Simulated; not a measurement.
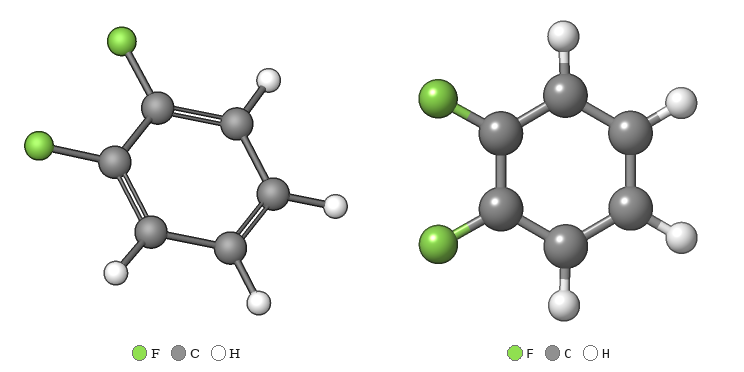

Both panels show the same species.

Computed geometry: PBE-D4/def2-SVP optimisation. No frequency run is at hand to confirm it as a minimum.

Description:

The molecule is C6H4F2. As SMILES it reads `Fc1ccccc1F`. Independent rings (smallest set): 1 of 6 members, 1 of them aromatic. Among its groups: C–F bond. The point group is C2v. All atoms lie on one plane. Coordination: 6 C trigonal planar.

The run behind this (12 atoms in its input) took 14 s on 2 threads of AMD EPYC 7R13. The host was shared, so the time is rough. The program was a development build.
